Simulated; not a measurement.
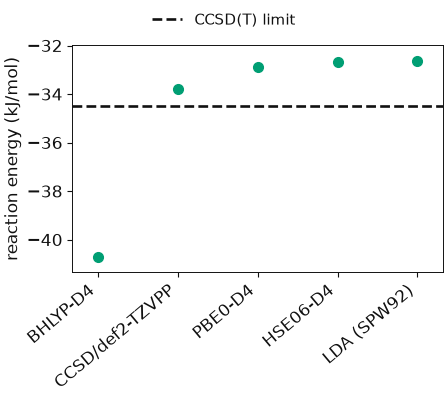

Electronic reaction energy of AlBNH₄OF (OB(F)[NH][AlH2]) + B₂H₄O (BBO) → AlB₂H₅O (BB[O][AlH2]) + BNH₃OF (NB(O)F) (SMILES in brackets) at several levels (functionals in def2-TZVPP unless a basis is named), isolated molecules at PBE0-D4 triple-zeta geometries, minima by their frequencies, no zero-point or thermal terms. The line is frozen-core CCSD(T) at the basis limit (MP2 extrapolated from triple and quadruple zeta, plus CCSD(T) less MP2 in a smaller set). The distance of CCSD/def2-TZVPP to the limit includes basis error.

Question: Which level comes closest to the line (CCSD(T) limit), and which misses most?

Answer: Closest CCSD/def2-TZVPP (−33.8 kJ/mol), against −34.5 kJ/mol; farthest BHLYP-D4 (−40.7 kJ/mol).

Question: What do zero-point energy and temperature add?

Answer: Zero-point change −2.8 kJ/mol; at 298.15 K and 1 bar the CCSD(T) limit plus thermal terms gives an enthalpy of reaction of −35.7 and a free energy of −40.6 kJ/mol (harmonic PBE0-D4 modes, ideal gas).

Known limits of this run: one conformer of each flexible molecule.
